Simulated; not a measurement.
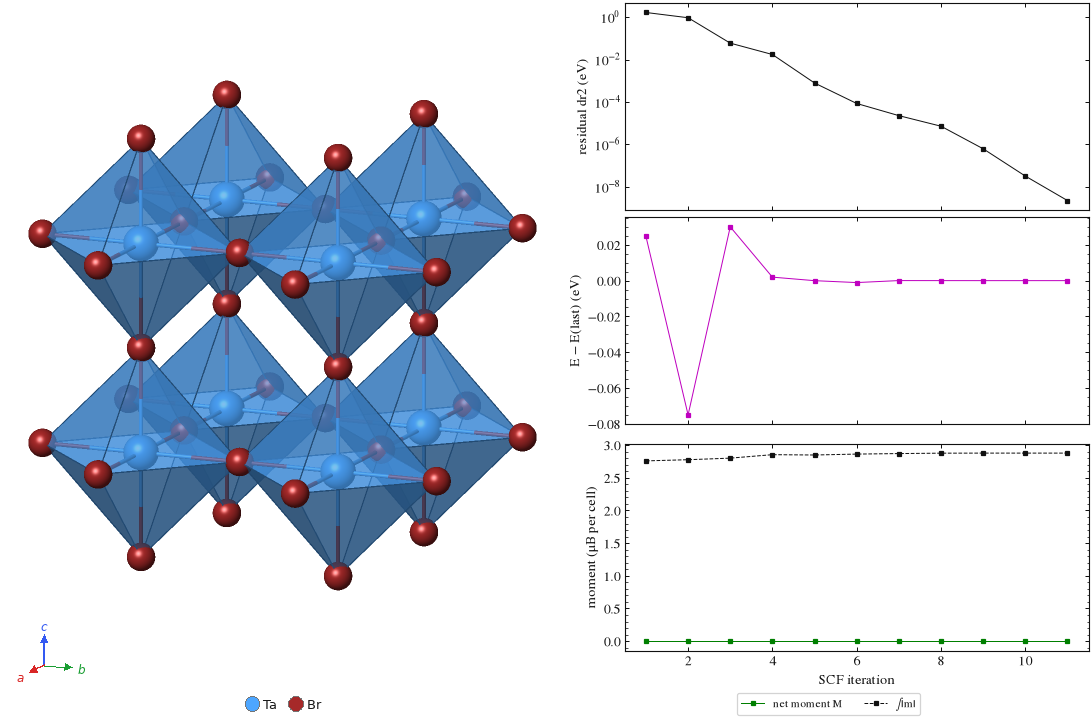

Beside the plot: the structure in its conventional cell.

The plot shows the SCF iterations of a calculation: density residual dr2, Harris–Foulkes energy less its last value, magnetic moments. dr2 is the charge part; the magnetisation has a residual of its own.

TaBr$_{3}$ (8 atoms in the cell), run with an electronic-structure code.

```
crystal:
  lattice:
    - [5.1750020496, 0.0, 0.0]
    - [0.0, 5.1873402832, 5.1873402831]
    - [0.0, 1.0e-10, 10.3746805663]
  atoms:
    - { symbol: Ta, position: [0.0, 0.0, 0.0], spin: 2.0 }
    - { symbol: Br, position: [0.5, 0.0, 0.0] }
    - { symbol: Br, position: [0.0, 0.0, 0.25] }
    - { symbol: Br, position: [0.0, 0.5, 0.75] }
    - { symbol: Ta, position: [0.0, 0.0, 0.5], spin: -2.0 }
    - { symbol: Br, position: [0.5, 0.0, 0.5] }
    - { symbol: Br, position: [0.0, 0.0, 0.75] }
    - { symbol: Br, position: [0.0, 0.5, 0.25] }
basis:
  ecutwfc: 420
  ecutrho_ratio: 1
kpoints:
  mp_grid: { grid: [6, 6, 3] }
hamiltonian:
  xc: pbe
scf:
  occupations: { method: gaussian, width: 0.05 }
  max_iter: 75
output:
  forces: true
  stress: true
magnetization:
  spin_polarized: true
```

Command:
```bash
dft run input.yaml --threads 2 --pin off --max-ram 2662MiB --backend cpu --events-out ev --progress --plain --runs-dir out
```

Did the calculation converge?

It converged, after 11 iterations. The residual falls at every step. The state reached needn't be the lowest one.

What happens to the magnetisation?

The net moment stays at 0.00 μB per cell. ∫|m| ends at 2.9 μB, so the local moments cancel.

Is anything amiss with this input?

The input holds an odd setting (a density cutoff under four times that of the waves). The SCF closed; whether the result suffers can't be told from this run alone.

The run behind this (8 atoms in its input) needed 21 s of wall time on 2 threads of Arm Neoverse V2, with a peak memory of 0.74 GiB. The host was shared, and the program was a development build.
